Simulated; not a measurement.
# Bond angles in 55ZnO–45P₂O₅ (mol %) glass

A 55ZnO–45P₂O₅ (mol %) glass at 3.07 g/cm³. The cell comes from a melt at 4000 K, run with the pair potential of Pedone and co-workers (2006) and cooled to 300 K at 500 K/ps. After that the atoms were relaxed with PBE in the fixed cell.

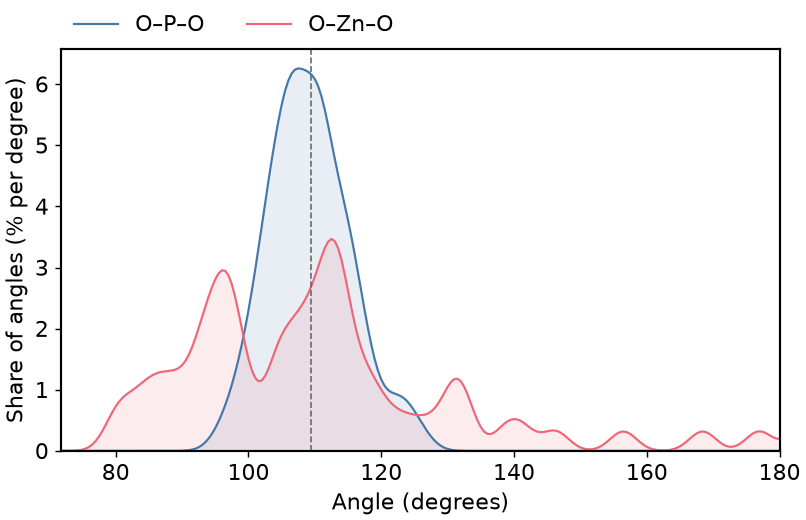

The O–P–O angles average 109.2° with a standard deviation of 6.1°; every P atom has four neighbours, and a regular tetrahedron has 109.5° (dashed). The O–Zn–O angles average 110.0° with a standard deviation of 19.8°; 10 of the 11 Zn atoms have four neighbours and 1 three, counted to 2.4 Å. The curves are smoothed by 2°.

Values given without a source come from calculations.

Measured cost: 5 min on 4 threads of Arm Neoverse V1, shared host (relaxation of atoms, PBE, Zn11P18O56, 85 atoms, k-mesh 1×1×1, cutoff 420 eV).
